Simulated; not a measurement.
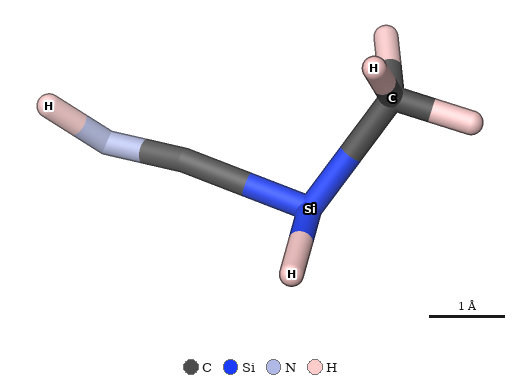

Fig. 1: The input geometry (stick view, seen at a tilt). Bond lengths as drawn: C–H 1.10 Å, C–N 1.21 Å, C–Si 1.82 to 1.92 Å, H–N 1.03 Å and H–Si 1.51 Å.

**Nudged elastic band, with input and output: C₂H₅NSi**

C₂H₅NSi, computed with UKS B3LYP/cc-pVDZ.

One setting was made poor on purpose. It belongs to a series of runs on one base structure; here: band between the two ends.

The input:
```yaml
crystal:
  periodic: [false, false, false]
  atoms:
    - { symbol: C, position_ang: [-1.255914, 0.723829, -0.551942] }
    - { symbol: Si, position_ang: [0.01168, -0.697485, -0.797358] }
    - { symbol: C, position_ang: [1.03695, -0.773172, 0.709898] }
    - { symbol: "N", position_ang: [1.549904, -1.254814, 1.700239] }
    - { symbol: H, position_ang: [-1.802399, 0.591083, 0.39507] }
    - { symbol: H, position_ang: [-1.995147, 0.678857, -1.368363] }
    - { symbol: H, position_ang: [-0.789625, 1.720876, -0.561938] }
    - { symbol: H, position_ang: [1.048247, -0.279305, -1.808982] }
    - { symbol: H, position_ang: [2.196296, -0.709868, 2.283377] }
magnetization:
  spin_polarized: true
basis:
  gaussian: { orbitals: cc-pVDZ }
hamiltonian:
  xc: b3lyp
neb:
  order_check: false
  images: 5
  f_tol: 0.05
  max_iterations: 60
  spring: 50.0
  final_atoms:
    - { symbol: C, position_ang: [-1.09941348, 1.24263921, -0.33574527] }
    - { symbol: Si, position_ang: [-0.24646967, -0.23031703, -0.90176824] }
    - { symbol: C, position_ang: [0.92565807, -0.89781631, 0.52311864] }
    - { symbol: "N", position_ang: [1.30683983, -0.69992651, 1.66159158] }
    - { symbol: H, position_ang: [-1.94221956, 1.15673874, 0.36052521] }
    - { symbol: H, position_ang: [-1.10406426, -1.4271593, -1.14551538] }
    - { symbol: H, position_ang: [-0.5670439, 2.19979824, -0.281667] }
    - { symbol: H, position_ang: [0.73759756, -0.03017566, -2.00578337] }
    - { symbol: H, position_ang: [1.9891074, -1.31378039, 2.12524483] }
  initial_path:
    images:
      - { positions_ang: [[-1.255914, 0.723829, -0.551942], [0.01168, -0.697485, -0.797358], [1.03695, -0.773172, 0.709898], [1.549904, -1.254814, 1.700239], [-1.802399, 0.591083, 0.39507], [-1.995147, 0.678857, -1.368363], [-0.789625, 1.720876, -0.561938], [1.048247, -0.279305, -1.808982], [2.196296, -0.709868, 2.283377]] }
      - { positions_ang: [[-1.26837593, 0.82155503, -0.54674165], [0.03436488, -0.55734109, -0.7601292], [1.06041032, -0.70154403, 0.71843839], [1.49753607, -1.29692441, 1.67061453], [-1.78215947, 0.72943944, 0.41407331], [-1.84238417, 0.2698675, -1.31449922], [-0.82884665, 1.81978654, -0.61395043], [0.96452594, -0.2359613, -1.85575946], [2.164921, -0.84887667, 2.28795473]] }
      - { positions_ang: [[-1.28083786, 0.91928106, -0.5415413], [0.05704976, -0.41719718, -0.7229004], [1.08387065, -0.62991607, 0.72697878], [1.44516814, -1.33903482, 1.64099006], [-1.76191993, 0.86779588, 0.43307662], [-1.68962135, -0.139122, -1.26063545], [-0.86806829, 1.91869707, -0.66596285], [0.88080488, -0.1926176, -1.90253692], [2.133546, -0.98788534, 2.29253245]] }
      - { positions_ang: [[-1.29329979, 1.01700709, -0.53634095], [0.07973464, -0.27705327, -0.6856716], [1.10733097, -0.5582881, 0.73551917], [1.39280021, -1.38114522, 1.61136559], [-1.7416804, 1.00615232, 0.45207993], [-1.53685852, -0.54811151, -1.20677167], [-0.90728994, 2.01760761, -0.71797528], [0.79708383, -0.1492739, -1.94931438], [2.102171, -1.12689401, 2.29711018]] }
      - { positions_ang: [[-1.22867102, 1.0922178, -0.46947572], [-0.02900013, -0.26147452, -0.75770381], [1.04677333, -0.67146417, 0.66471899], [1.36414675, -1.15407232, 1.62810759], [-1.80852678, 1.05634779, 0.42156169], [-1.39259377, -0.84112744, -1.18635291], [-0.79387459, 2.07833782, -0.57253919], [0.77725507, -0.10957449, -1.96813737], [2.06448313, -1.18918947, 2.23982173]] }
      - { positions_ang: [[-1.16404225, 1.16742851, -0.4026105], [-0.1377349, -0.24589577, -0.82973603], [0.9862157, -0.78464024, 0.59391881], [1.33549329, -0.92699941, 1.64484958], [-1.87537317, 1.10654326, 0.39104345], [-1.24832901, -1.13414337, -1.16593414], [-0.68045924, 2.13906803, -0.42710309], [0.75742632, -0.06987508, -1.98696037], [2.02679526, -1.25148493, 2.18253328]] }
      - { positions_ang: [[-1.09941348, 1.24263921, -0.33574527], [-0.24646967, -0.23031703, -0.90176824], [0.92565807, -0.89781631, 0.52311864], [1.30683983, -0.69992651, 1.66159158], [-1.94221956, 1.15673874, 0.36052521], [-1.10406426, -1.4271593, -1.14551538], [-0.5670439, 2.19979824, -0.281667], [0.73759756, -0.03017566, -2.00578337], [1.9891074, -1.31378039, 2.12524483]] }
```

Launch command:
```bash
dft run input.yaml --threads 2 --pin off --max-ram 3072MiB --backend cpu --events-out ev --progress --plain --runs-dir out
```

The program's output:
```
Engine: dft, x86_64-unknown-linux-gnu
Functional definition: B3LYP
  parameter a0 = 0.2
  parameter ax = 0.72
  parameter ac = 0.81
  exchange = (1 - a0 - ax)*slater_x + ax*b88_x + a0*exact_x
  correlation = (1 - ac)*vwn_rpa_c + ac*lyp_c
923 factors; integrals over basis functions are off by at most 3.2e-4 eV
mean field evaluation 1: about -11513.5204 eV, gradient 4.1e1 eV
mean field evaluation 2: about -11501.2600 eV, gradient 6.1e1 eV
mean field evaluation 4: about -11521.5874 eV, gradient 3.9e0 eV
mean field evaluation 8: about -11521.6910 eV, gradient 1.8e-1 eV
mean field evaluation 16: about -11521.6913 eV, gradient 1.9e-5 eV
mean field -11521.69125661 eV, -423.4143439974 hartree, gradient 1.9e-5 eV, S^2 0.000000; 1 other end points of the search recorded, 0 dependent functions left out
the calculation of the forces begins
reference -11521.69149867 eV, -423.4143528931 hartree; 19, 19 occupied and 66, 66 virtual orbitals, 923 factors
923 factors; integrals over basis functions are off by at most 5.8e-4 eV
mean field evaluation 32: about -11520.1822 eV, gradient 1.2e-2 eV
mean field -11520.27782806 eV, -423.3624014564 hartree, gradient 1.2e-5 eV, S^2 0.438688; 4 other end points of the search recorded, 0 dependent functions left out
[... from here on the field's lines of each further geometry are left out, up to the last ...]
NEB iter   1: max|band force component| = 8.929e0 eV/Å  barrier→ = 3.7442 eV  barrier← = 2.3308 eV  Δτ_max = 0.2000 Å  (538 SCF iters)
NEB iter   2: max|band force component| = 2.087e0 eV/Å  barrier→ = 3.0164 eV  barrier← = 1.6030 eV  Δτ_max = 0.1988 Å  (247 SCF iters)
NEB iter   3: max|band force component| = 1.530e0 eV/Å  barrier→ = 2.8592 eV  barrier← = 1.4458 eV  Δτ_max = 0.1921 Å  (239 SCF iters)
NEB iter   4: max|band force component| = 1.644e0 eV/Å  barrier→ = 2.9555 eV  barrier← = 1.5421 eV  Δτ_max = 0.1001 Å  (241 SCF iters)
NEB iter   5: max|band force component| = 1.310e0 eV/Å  barrier→ = 2.9538 eV  barrier← = 1.5404 eV  Δτ_max = 0.0920 Å  (191 SCF iters)
NEB iter   6: max|band force component| = 5.176e-1 eV/Å  barrier→ = 2.8660 eV  barrier← = 1.4525 eV  Δτ_max = 0.0774 Å  (204 SCF iters)
NEB iter   7: max|band force component| = 5.330e-1 eV/Å  barrier→ = 2.8553 eV  barrier← = 1.4419 eV  CI = image 3  Δτ_max = 0.0462 Å  (202 SCF iters)
NEB iter   8: max|band force component| = 1.860e-1 eV/Å  barrier→ = 2.8736 eV  barrier← = 1.4601 eV  CI = image 3  Δτ_max = 0.0612 Å  (188 SCF iters)
NEB iter   9: max|band force component| = 1.902e-1 eV/Å  barrier→ = 2.8720 eV  barrier← = 1.4586 eV  CI = image 3  Δτ_max = 0.0309 Å  (190 SCF iters)
NEB iter  10: max|band force component| = 2.364e-1 eV/Å  barrier→ = 2.8685 eV  barrier← = 1.4551 eV  CI = image 3  Δτ_max = 0.0155 Å  (188 SCF iters)
NEB iter  11: max|band force component| = 1.016e-1 eV/Å  barrier→ = 2.8675 eV  barrier← = 1.4541 eV  CI = image 3  Δτ_max = 0.0263 Å  (183 SCF iters)
NEB iter  12: max|band force component| = 7.462e-2 eV/Å  barrier→ = 2.8673 eV  barrier← = 1.4538 eV  CI = image 3  Δτ_max = 0.0248 Å  (173 SCF iters)
NEB iter  13: max|band force component| = 6.453e-2 eV/Å  barrier→ = 2.8672 eV  barrier← = 1.4538 eV  CI = image 3  Δτ_max = 0.0086 Å  (168 SCF iters)
the calculation of the forces begins
reference -11520.15983090 eV, -423.3580651407 hartree; 19, 19 occupied and 66, 66 virtual orbitals, 923 factors
923 factors; integrals over basis functions are off by at most 8.8e-4 eV
mean field evaluation 864: about -11518.7629 eV, gradient 4.5e-1 eV
mean field -11518.82408932 eV, -423.3089775433 hartree, gradient 4.3e-5 eV, S^2 0.541048; 6 other end points of the search recorded, 0 dependent functions left out
the calculation of the forces begins
reference -11518.82434107 eV, -423.3089867947 hartree; 19, 19 occupied and 66, 66 virtual orbitals, 923 factors
NEB iter  14: max|band force component| = 2.845e-2 eV/Å  barrier→ = 2.8672 eV  barrier← = 1.4537 eV  CI = image 3  Δτ_max = 0.0000 Å  (485 SCF iters)
```

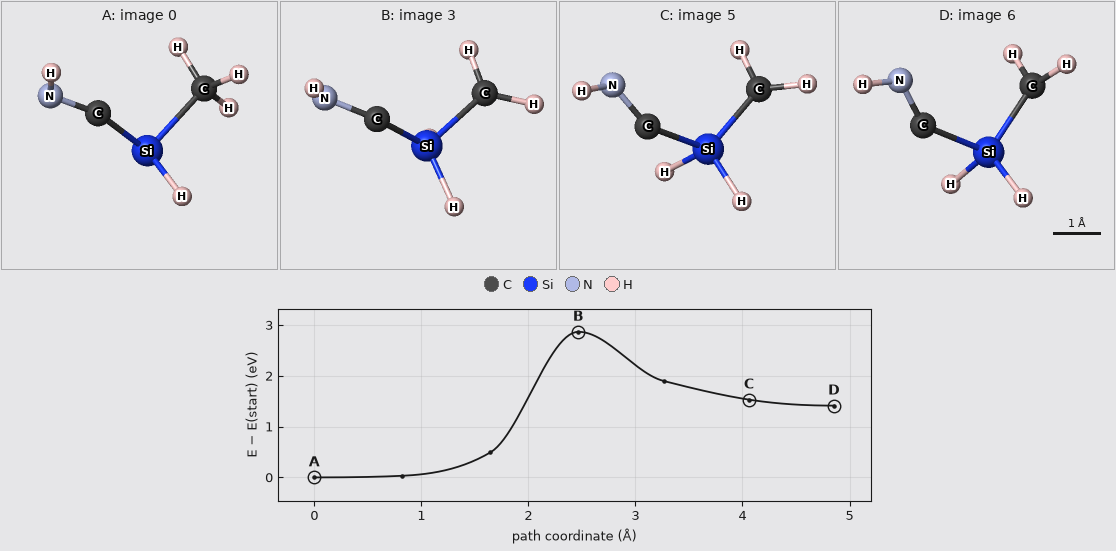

Fig. 2: Images of the last band (counted from 0; ball-and-stick, seen at a tilt) above the energy along the path; the line is a cubic interpolation that uses the forces. The highest image is number 3, 2.867 eV above the start and 1.454 eV above the end (the climbing image); the end lies 1.413 eV above the start. The path is 4.86 Å long. The band converged in 14 iterations.

```
Total energy: -11518.82434107 eV, -423.3089867947 hartree
Atom 0 at    -1.152905     1.148692    -0.429331 Å, force    -0.001116     0.002945     0.000212 eV/Å
Atom 1 at     0.054574    -0.219020    -0.636800 Å, force     0.005346     0.001064     0.000290 eV/Å
Atom 2 at     1.248700    -0.654981     0.753757 Å, force    -0.001582    -0.002793    -0.003578 eV/Å
Atom 3 at     1.380634    -1.448414     1.686763 Å, force     0.001048     0.002231     0.001438 eV/Å
Atom 4 at    -1.908091     1.074330     0.360044 Å, force     0.000591    -0.000889    -0.000159 eV/Å
Atom 5 at    -1.469446    -0.465862    -1.016663 Å, force    -0.002533    -0.002189     0.000084 eV/Å
Atom 6 at    -1.264681     1.994135    -1.119374 Å, force     0.000268    -0.000409     0.000643 eV/Å
Atom 7 at     0.882004    -0.071038    -1.866373 Å, force    -0.000833     0.000502     0.000038 eV/Å
Atom 8 at     2.229204    -1.357841     2.267979 Å, force    -0.001189    -0.000462     0.001032 eV/Å
Dipole moment:     0.106658     0.128084     0.098253 e Å
this run last wrote the band of iteration 14 to [file]
```

The last band as extended XYZ (Å, eV, eV/Å):
```
9
Properties=species:S:1:pos:R:3:forces:R:3 image=0 energy=-11521.69126
C    -1.2559    0.7238   -0.5519    0.0039   0.0037  -0.0080
Si    0.0117   -0.6975   -0.7974   -0.0037   0.0065  -0.0111
C     1.0370   -0.7732    0.7099   -0.0004  -0.0013   0.0086
N     1.5499   -1.2548    1.7002    0.0116  -0.0070  -0.0055
H    -1.8024    0.5911    0.3951    0.0002  -0.0019   0.0083
H    -1.9951    0.6789   -1.3684    0.0018   0.0006  -0.0026
H    -0.7896    1.7209   -0.5619   -0.0016  -0.0019   0.0019
H     1.0482   -0.2793   -1.8090   -0.0061  -0.0050   0.0007
H     2.1963   -0.7099    2.2834   -0.0056   0.0063   0.0078
9
Properties=species:S:1:pos:R:3:forces:R:3 image=1 energy=-11521.65891
C    -1.2855    0.7388   -0.5824   -0.0032  -0.0238   0.0028
Si    0.1201   -0.5466   -0.7847   -0.0195  -0.0453  -0.0357
C     1.0654   -0.7687    0.7466   -0.0156  -0.0089  -0.0111
N     1.5395   -1.3924    1.6810    0.0074   0.0131  -0.0089
H    -1.5945    0.8507    0.4684    0.0286  -0.0338   0.0129
H    -2.1573    0.3742   -1.1479   -0.0519   0.0551  -0.0118
H    -1.0063    1.7277   -0.9787    0.0388  -0.0108   0.0306
H     1.1570   -0.0584   -1.7558    0.0295   0.0064   0.0182
H     2.1616   -0.9253    2.3534   -0.0140   0.0480   0.0030
9
Properties=species:S:1:pos:R:3:forces:R:3 image=2 energy=-11521.19878
C    -1.2823    0.8595   -0.5567   -0.2382  -0.5293  -0.2127
Si    0.2282   -0.2512   -0.6066    0.3139  -0.0443   0.0500
C     1.1967   -0.6975    0.8017   -0.0979  -0.1020   0.0831
N     1.4898   -1.4882    1.7016    0.1990  -0.1054  -0.0138
H    -1.7868    1.0323    0.4038    0.2150  -0.1005   0.1009
H    -1.8514    0.0493   -1.0774   -0.6885   0.9719  -0.1296
H    -1.2433    1.7973   -1.1425    0.0371  -0.3331   0.0111
H     0.9976   -0.0850   -1.8636    0.2248   0.0392   0.0062
H     2.2514   -1.2165    2.3397    0.0348   0.2036   0.1048
9
Properties=species:S:1:pos:R:3:forces:R:3 image=3 energy=-11518.82409
C    -1.1529    1.1487   -0.4293   -0.0011   0.0029   0.0002
Si    0.0546   -0.2190   -0.6368    0.0053   0.0011   0.0003
C     1.2487   -0.6550    0.7538   -0.0016  -0.0028  -0.0036
N     1.3806   -1.4484    1.6868    0.0010   0.0022   0.0014
H    -1.9081    1.0743    0.3600    0.0006  -0.0009  -0.0002
H    -1.4694   -0.4659   -1.0167   -0.0025  -0.0022   0.0001
H    -1.2647    1.9941   -1.1194    0.0003  -0.0004   0.0006
H     0.8820   -0.0710   -1.8664   -0.0008   0.0005   0.0000
H     2.2292   -1.3578    2.2680   -0.0012  -0.0005   0.0010
9
Properties=species:S:1:pos:R:3:forces:R:3 image=4 energy=-11519.79205
C    -1.1003    1.3224   -0.3409    0.0444   0.1485   0.0654
Si   -0.0586   -0.1602   -0.6880   -0.1024   0.0436  -0.0428
C     1.1745   -0.6017    0.7090   -0.0630   0.0612  -0.0334
N     1.2931   -1.4486    1.6030   -0.0721   0.0265  -0.0563
H    -1.9014    1.2158    0.4002    0.0047   0.1293   0.0246
H    -1.1989   -1.0868   -0.9869    0.2426  -0.5777   0.0361
H    -1.1805    2.1814   -1.0121    0.0698   0.1507   0.0701
H     0.8291   -0.0145   -1.8798   -0.0523   0.0258  -0.0139
H     2.1428   -1.4077    2.1955   -0.0717  -0.0079  -0.0497
9
Properties=species:S:1:pos:R:3:forces:R:3 image=5 energy=-11520.15958
C    -1.1593    1.2926   -0.3819   -0.0422  -0.0258  -0.0171
Si   -0.1608   -0.1533   -0.7948   -0.0583  -0.0063  -0.0619
C     1.1074   -0.8352    0.5448   -0.0422  -0.1017  -0.0818
N     1.2548   -1.0093    1.7425   -0.0008   0.2367   0.0499
H    -1.9071    1.2450    0.4175   -0.0096   0.0127   0.0003
H    -1.0194   -1.3635   -0.9539    0.1086  -0.1609   0.0209
H    -0.9207    2.2993   -0.7385    0.1377   0.0600   0.1423
H     0.7443    0.0453   -1.9628   -0.0380   0.0305  -0.0348
H     2.0608   -1.5210    2.1270   -0.0552  -0.0453  -0.0179
9
Properties=species:S:1:pos:R:3:forces:R:3 image=6 energy=-11520.27783
C    -1.0994    1.2426   -0.3357   -0.0018   0.0035   0.0020
Si   -0.2465   -0.2303   -0.9018    0.0003   0.0002  -0.0005
C     0.9257   -0.8978    0.5231    0.0025  -0.0005   0.0069
N     1.3068   -0.6999    1.6616   -0.0012  -0.0004  -0.0035
H    -1.9422    1.1567    0.3605    0.0021   0.0001  -0.0014
H    -1.1041   -1.4272   -1.1455    0.0000  -0.0008  -0.0003
H    -0.5670    2.1998   -0.2817   -0.0012  -0.0022  -0.0001
H     0.7376   -0.0302   -2.0058    0.0003  -0.0002  -0.0009
H     1.9891   -1.3138    2.1252   -0.0011   0.0003  -0.0022
```

Summary:

| quantity | value |
| --- | --- |
| outcome | converged |
| highest image above the start | 2.867 eV |
| highest image above the end | 1.454 eV |
| hardware | 2 threads of Intel Xeon (Granite Rapids), 16 GiB of memory available, shared host |
| wall time | 2.3 min (CPU time 4.4 min) |
| peak memory | 0.27 GiB |

A deliberately poor setting: spring. ⟨S²⟩ is 0.54 against 0.00 for a pure state: the solution is spin-contaminated. Whether the highest image is a saddle point, and of what order, was not checked.
